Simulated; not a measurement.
## Geometry relaxation, with input and output: SiH3ClF

- system: SiH3ClF, multiplicity 2
- method: UKS BHLYP-D4/def2-SVP

It belongs to a series of runs on one base structure; here: end point A relaxed. Figures and captions count atoms from 1; the log counts them from 0 in places.

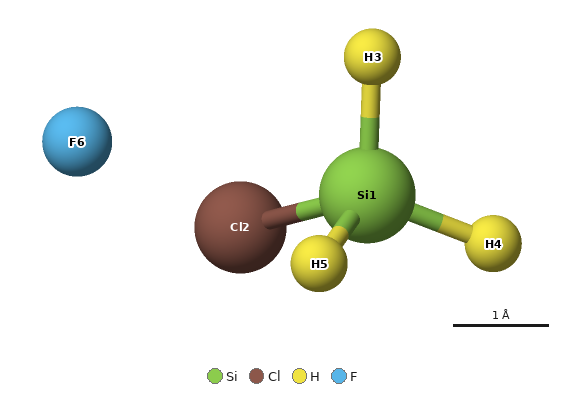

*The structure as given in the input (ball-and-stick view, seen at an oblique angle; atoms are numbered from 1 in the order of the input).*

**Input**
```yaml
crystal:
  periodic: [false, false, false]
  atoms:
    - { symbol: Si, position_ang: [-0.037732, 0.0, -0.043142] }
    - { symbol: Cl, position_ang: [-0.462882, 0.0, 2.02217] }
    - { symbol: H, position_ang: [1.42854, 0.0, -0.212487] }
    - { symbol: H, position_ang: [-0.633239, 1.213353, -0.632259] }
    - { symbol: H, position_ang: [-0.633239, -1.213352, -0.632259] }
    - { symbol: F, position_ang: [0.339952, 0.0, 4.599378] }
magnetization:
  spin_polarized: true
  initial_magnetization: 1
basis:
  gaussian: { orbitals: def2-SVP }
hamiltonian:
  xc: { name: BHLYP }
  dispersion: d4
relax:
  f_tol: 0.03
  max_steps: 50
output:
  orbitals: {}
```

Run as:
```bash
dft run input.yaml --threads 1 --pin off --max-ram 2048MiB --backend cpu --events-out ev --progress --plain --runs-dir out
```

**Output**
```
The last accepted step is kept in [file] (removed where the run ends without a failure and the disk answers)
Engine: dft, aarch64-unknown-linux-gnu
Functional definition: BHLYP
  parameter a = 0.5
  exchange = (1 - a)*b88_x + a*exact_x
  correlation = lyp_c
649 factors; integrals over basis functions are off by at most 1.5e-4 eV
mean field evaluation 1: about -23145.1013 eV, gradient 3.4e1 eV
mean field evaluation 2: about -22802.1337 eV, gradient 1.2e2 eV
mean field evaluation 4: about -23147.1614 eV, gradient 2.3e1 eV
mean field evaluation 8: about -23154.4098 eV, gradient 8.0e-1 eV
mean field evaluation 16: about -23154.4300 eV, gradient 4.8e-2 eV
mean field evaluation 32: about -23154.3859 eV, gradient 1.5e-1 eV
mean field -23154.43399131 eV, -850.9097545415 hartree, gradient 5.9e-6 eV, S^2 0.751645; 3 other end points of the search recorded, 0 dependent functions left out
the calculation of the forces begins
reference -23154.43413002 eV, -850.9097596390 hartree; 22, 21 occupied and 43, 44 virtual orbitals, 649 factors
relax step   1: F+E_penalty+E_count = -23154.54264953 eV  Δ(F+E_penalty+E_count) = +0.000e0 eV  max|allowed force component| = 6.525e-1 eV/Å  Δτ_max = 0.0000 Å  (113 SCF iters, accepted)
these checks for a lower state are left out or cut short: starts, cluster_reference, orbital_swaps, neighbouring_geometries, increment
649 factors; integrals over basis functions are off by at most 1.5e-4 eV
mean field -23154.44807278 eV, -850.9102720262 hartree, gradient 3.0e-7 eV, S^2 0.751637; 0 other end points of the search recorded, 0 dependent functions left out
[... from here on the field's lines of each further geometry are left out, up to the last ...]
relax step   2: F+E_penalty+E_count = -23154.55716014 eV  Δ(F+E_penalty+E_count) = -1.451e-2 eV  max|allowed force component| = 1.525e-1 eV/Å  Δτ_max = 0.0367 Å  (101 SCF iters, accepted)
relax step   3: F+E_penalty+E_count = -23154.56127619 eV  Δ(F+E_penalty+E_count) = -4.116e-3 eV  max|allowed force component| = 1.209e-1 eV/Å  Δτ_max = 0.0474 Å  (103 SCF iters, accepted)
relax step   4: F+E_penalty+E_count = -23154.57400326 eV  Δ(F+E_penalty+E_count) = -1.273e-2 eV  max|allowed force component| = 3.131e-1 eV/Å  Δτ_max = 0.1890 Å  (105 SCF iters, accepted)
relax step   5: F+E_penalty+E_count = -23154.58424011 eV  Δ(F+E_penalty+E_count) = -1.024e-2 eV  max|allowed force component| = 2.749e-1 eV/Å  Δτ_max = 0.1971 Å  (103 SCF iters, accepted)
relax step   6: F+E_penalty+E_count = -23154.59172891 eV  Δ(F+E_penalty+E_count) = -7.489e-3 eV  max|allowed force component| = 3.111e-1 eV/Å  Δτ_max = 0.1950 Å  (104 SCF iters, accepted)
relax step   7: F+E_penalty+E_count = -23154.60326330 eV  Δ(F+E_penalty+E_count) = -1.153e-2 eV  max|allowed force component| = 8.906e-2 eV/Å  Δτ_max = 0.0473 Å  (98 SCF iters, accepted)
relax step   8: F+E_penalty+E_count = -23154.62095622 eV  Δ(F+E_penalty+E_count) = -1.769e-2 eV  max|allowed force component| = 1.120e-1 eV/Å  Δτ_max = 0.1947 Å  (60 SCF iters, accepted)
relax step   9: F+E_penalty+E_count = -23154.63813760 eV  Δ(F+E_penalty+E_count) = -1.718e-2 eV  max|allowed force component| = 5.093e-2 eV/Å  Δτ_max = 0.1943 Å  (52 SCF iters, accepted)
relax step  10: F+E_penalty+E_count = -23154.65153531 eV  Δ(F+E_penalty+E_count) = -1.340e-2 eV  max|allowed force component| = 8.509e-2 eV/Å  Δτ_max = 0.1960 Å  (56 SCF iters, accepted)
relax step  11: F+E_penalty+E_count = -23154.65225438 eV  Δ(F+E_penalty+E_count) = -7.191e-4 eV  max|allowed force component| = 8.660e-2 eV/Å  Δτ_max = 0.1947 Å  (61 SCF iters, accepted)
the calculation of the forces begins
reference -23154.53257951 eV, -850.9133775911 hartree; 22, 21 occupied and 43, 44 virtual orbitals, 651 factors
relax step  12: F+E_penalty+E_count = -23154.65497731 eV  Δ(F+E_penalty+E_count) = -2.723e-3 eV  max|allowed force component| = 2.945e-2 eV/Å  Δτ_max = 0.0631 Å  (54 SCF iters, accepted)
651 factors; integrals over basis functions are off by at most 1.4e-4 eV
mean field evaluation 224: about -23154.5314 eV, gradient 5.0e-2 eV
```

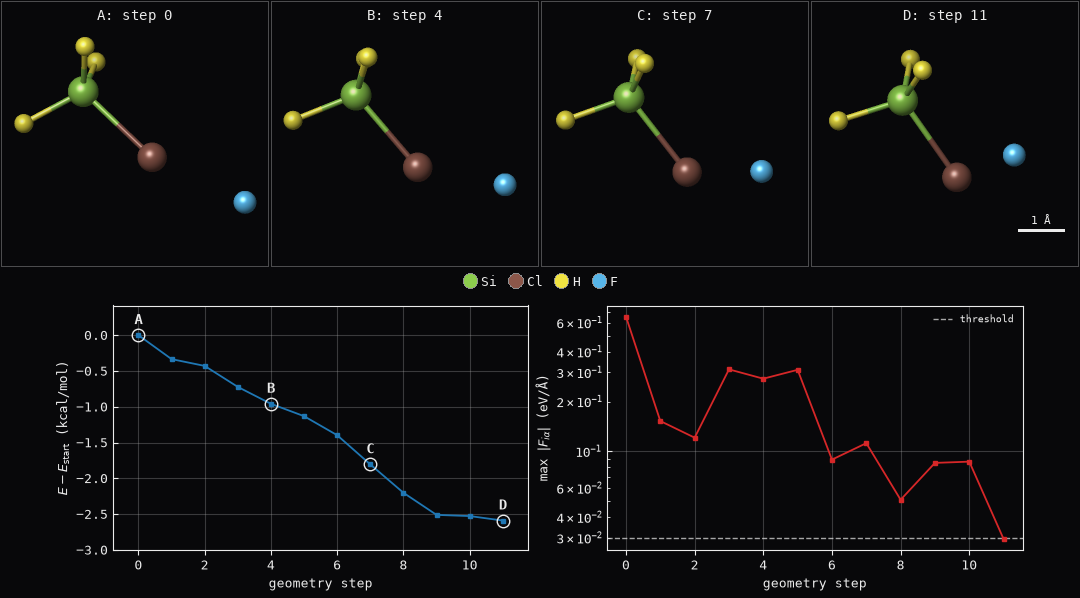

*Frames of the relaxation (ball-and-stick view, seen at a tilt) above the curves, on which the letters mark them (the first geometry is step 0 here and step 1 in the log).*

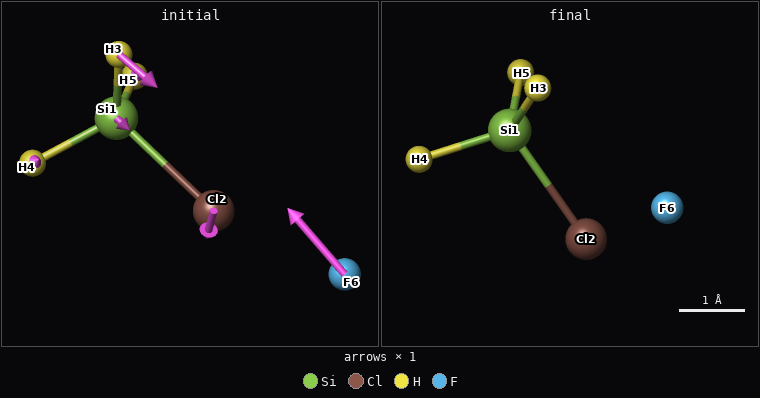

*Before (left) and after (right) the relaxation, at one scale (ball-and-stick view, seen at a tilt). The pink arrows give the displacements, at true length.*

The atom that moves furthest after the best rigid fit is F6 (1.36 Å). Largest moves by element: F 1.36 Å, H 0.82 Å, Cl 0.76 Å, Si 0.28 Å. Distances before and after: Si1–Cl2 2.109 → 2.081 Å, Si1–H3 1.476 → 1.471 Å. Over 11 geometry steps the energy falls by 2.59 kcal/mol. The largest force component goes from 0.65 to 0.029 eV/Å. (Atoms are counted from 1 in the order of the input.)

```
mean field -23154.53244373 eV, -850.9133726012 hartree, gradient 1.3e-5 eV, S^2 0.752717; 4 other end points of the search recorded, 0 dependent functions left out
the calculation of the forces begins
reference -23154.53257951 eV, -850.9133775911 hartree; 22, 21 occupied and 43, 44 virtual orbitals, 651 factors
Total energy: -23154.65511309 eV, -850.9178806173 hartree
Atom 0 at    -0.080614     0.000001     0.236101 Å, force    -0.018201     0.000000    -0.029445 eV/Å
Atom 1 at    -1.236916    -0.000000     1.966237 Å, force     0.009206    -0.000000     0.009117 eV/Å
Atom 2 at     1.339539     0.000000     0.618509 Å, force     0.007993    -0.000000     0.007669 eV/Å
Atom 3 at    -0.421201     1.210375    -0.534441 Å, force     0.002221    -0.001573     0.002759 eV/Å
Atom 4 at    -0.421202    -1.210374    -0.534440 Å, force     0.002221     0.001573     0.002759 eV/Å
Atom 5 at     0.821794    -0.000000     3.349436 Å, force    -0.003439    -0.000000     0.007142 eV/Å
Dipole moment:     0.076467     0.000000    -0.401386 e Å
```

**Trajectory as extended XYZ (Å, eV, eV/Å), 12 frames, from step=1 to step=12**
```
6
Properties=species:S:1:pos:R:3:forces:R:3 step=1 energy=-23154.54265
Si   -0.0377    0.0000   -0.0431   -0.0608   0.0000   0.6525
Cl   -0.4629    0.0000    2.0222    0.0613   0.0000  -0.6354
H     1.4285    0.0000   -0.2125   -0.0380   0.0000  -0.0101
H    -0.6332    1.2134   -0.6323    0.0047  -0.0051  -0.0025
H    -0.6332   -1.2134   -0.6323    0.0047   0.0051  -0.0025
F     0.3400    0.0000    4.5994    0.0281   0.0000  -0.0020
6
Properties=species:S:1:pos:R:3:forces:R:3 step=2 energy=-23154.55716
Si   -0.0372    0.0000   -0.0263   -0.0334   0.0000   0.1525
Cl   -0.4905    0.0000    2.0003   -0.0118   0.0000  -0.0967
H     1.4279    0.0000   -0.1948   -0.0004   0.0000   0.0087
H    -0.6275    1.2124   -0.6222    0.0091   0.0034  -0.0303
H    -0.6275   -1.2124   -0.6222    0.0091  -0.0034  -0.0303
F     0.3563    0.0000    4.5665    0.0274   0.0000  -0.0038
6
Properties=species:S:1:pos:R:3:forces:R:3 step=3 energy=-23154.56128
Si   -0.0469    0.0000   -0.0107    0.0561   0.0000  -0.1209
Cl   -0.5354    0.0000    1.9965   -0.0717   0.0000   0.0719
H     1.4211    0.0000   -0.1525    0.0079   0.0000   0.0266
H    -0.6157    1.2094   -0.6349   -0.0088   0.0053   0.0161
H    -0.6157   -1.2094   -0.6349   -0.0088  -0.0053   0.0161
F     0.3939    0.0000    4.5377    0.0254   0.0000  -0.0098
6
Properties=species:S:1:pos:R:3:forces:R:3 step=4 energy=-23154.57400
Si   -0.0595    0.0000    0.0248    0.0594   0.0000  -0.3131
Cl   -0.7235    0.0000    1.9782   -0.0339   0.0000   0.1483
H     1.4200    0.0000   -0.0101   -0.0967   0.0000   0.0758
H    -0.5815    1.2075   -0.6518    0.0332  -0.0407   0.0687
H    -0.5815   -1.2075   -0.6518    0.0332   0.0407   0.0687
F     0.5272    0.0000    4.4122    0.0048   0.0000  -0.0484
6
Properties=species:S:1:pos:R:3:forces:R:3 step=5 energy=-23154.58424
Si   -0.0832    0.0000    0.0439    0.2431   0.0000  -0.0029
Cl   -0.8846    0.0000    1.9568   -0.0114   0.0000  -0.0034
H     1.4011    0.0000    0.1654   -0.2749   0.0000  -0.0509
H    -0.5442    1.2171   -0.6640    0.0324  -0.1109   0.0675
H    -0.5442   -1.2171   -0.6640    0.0324   0.1109   0.0675
F     0.6565    0.0000    4.2634   -0.0217   0.0000  -0.0778
6
Properties=species:S:1:pos:R:3:forces:R:3 step=6 energy=-23154.59173
Si   -0.0877    0.0000    0.0916    0.1172   0.0000  -0.0339
Cl   -1.0402    0.0000    1.9434    0.1629   0.0000  -0.1242
H     1.3902    0.0000    0.2827   -0.3111   0.0000   0.0331
H    -0.5066    1.2098   -0.6550    0.0392  -0.0859   0.1103
H    -0.5066   -1.2098   -0.6550    0.0392   0.0859   0.1103
F     0.7523    0.0000    4.0935   -0.0473   0.0000  -0.0957
6
Properties=species:S:1:pos:R:3:forces:R:3 step=7 energy=-23154.60326
Si   -0.0816    0.0000    0.0912   -0.0012   0.0000   0.0181
Cl   -1.0064    0.0000    1.9462    0.0330   0.0000   0.0636
H     1.3803    0.0000    0.2775    0.0084   0.0000   0.0313
H    -0.5068    1.2099   -0.6351   -0.0023   0.0178  -0.0120
H    -0.5068   -1.2099   -0.6351   -0.0023  -0.0178  -0.0120
F     0.7227    0.0000    4.0567   -0.0355   0.0000  -0.0891
6
Properties=species:S:1:pos:R:3:forces:R:3 step=8 energy=-23154.62096
Si   -0.0830    0.0000    0.1279   -0.0134   0.0000   0.0465
Cl   -1.0563    0.0000    1.9580   -0.0309   0.0000   0.0711
H     1.3649    0.0000    0.3722    0.1120   0.0000   0.0192
H    -0.4832    1.2090   -0.6099   -0.0219   0.0467  -0.0278
H    -0.4832   -1.2090   -0.6098   -0.0219  -0.0467  -0.0278
F     0.7422    0.0000    3.8630   -0.0239   0.0000  -0.0811
6
Properties=species:S:1:pos:R:3:forces:R:3 step=9 energy=-23154.63814
Si   -0.0741    0.0000    0.1695   -0.0450   0.0000   0.0058
Cl   -1.1061    0.0000    1.9721   -0.0222   0.0000   0.0234
H     1.3712    0.0000    0.4435    0.0337   0.0000   0.0382
H    -0.4674    1.2086   -0.5762    0.0107   0.0223  -0.0082
H    -0.4674   -1.2086   -0.5762    0.0107  -0.0223  -0.0082
F     0.7451    0.0000    3.6687    0.0121   0.0000  -0.0509
6
Properties=species:S:1:pos:R:3:forces:R:3 step=10 energy=-23154.65154
Si   -0.0824    0.0000    0.2066    0.0328   0.0000   0.0786
Cl   -1.1930    0.0000    1.9714    0.0450   0.0000  -0.0851
H     1.3516    0.0000    0.5580   -0.0819   0.0000  -0.0085
H    -0.4374    1.2124   -0.5576    0.0044  -0.0319   0.0269
H    -0.4374   -1.2124   -0.5576    0.0044   0.0319   0.0269
F     0.8000    0.0000    3.4805   -0.0046   0.0000  -0.0388
6
Properties=species:S:1:pos:R:3:forces:R:3 step=11 energy=-23154.65225
Si   -0.0777    0.0000    0.2525   -0.0071   0.0000  -0.0866
Cl   -1.2491    0.0000    1.9730   -0.0029   0.0000   0.0011
H     1.3415    0.0000    0.6350    0.0062   0.0000   0.0252
H    -0.4147    1.2066   -0.5229   -0.0095   0.0320   0.0029
H    -0.4147   -1.2066   -0.5229   -0.0095  -0.0320   0.0029
F     0.8161    0.0000    3.2866    0.0228   0.0000   0.0544
6
Properties=species:S:1:pos:R:3:forces:R:3 step=12 energy=-23154.65498
Si   -0.0806    0.0000    0.2361   -0.0182   0.0000  -0.0294
Cl   -1.2369    0.0000    1.9662    0.0092   0.0000   0.0091
H     1.3395    0.0000    0.6185    0.0080   0.0000   0.0077
H    -0.4212    1.2104   -0.5344    0.0022  -0.0016   0.0028
H    -0.4212   -1.2104   -0.5344    0.0022   0.0016   0.0028
F     0.8218    0.0000    3.3494   -0.0034   0.0000   0.0071
```

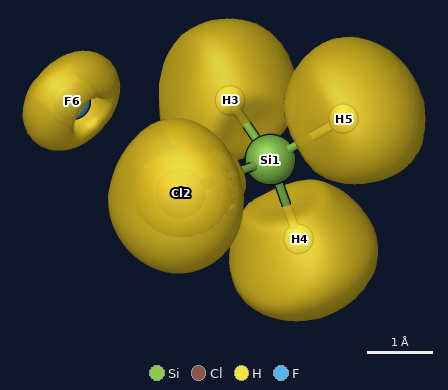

*Isosurface of the electron localisation function at 0.8 (yellow), seen at an oblique angle. Only the valence region is drawn (cores and ρ < 0.01 e/Å³ removed).*

Values along some short contacts: Cl2···F6 (2.48 Å): the ELF is only about 0.10 between them.

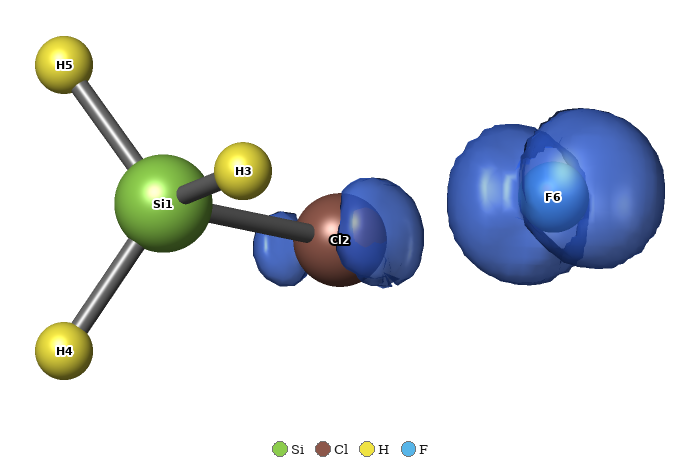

*Isosurface of the spin density at +0.06 e/Å³ (blue), seen from the side.*

The unpaired spin (1 electron) lies mostly on F6 (about 0.9) and Cl2 (about 0.1), in electrons by Hirshfeld's partition.

**Summary**

```json
{"quantity": "outcome", "value": "converged"}
{"quantity": "total energy", "value": "−23154.6551 eV"}
{"quantity": "mean-field energy", "value": "−23154.5326 eV"}
{"quantity": "⟨S²⟩", "value": "0.753"}
{"quantity": "largest force (length of the vector) at the end", "value": "0.035 eV/Å"}
{"quantity": "hardware", "value": "1 thread of Arm Neoverse V1, 24 GiB of memory available, shared host"}
{"quantity": "wall time", "value": "87 s"}
{"quantity": "peak memory", "value": "0.17 GiB"}
```
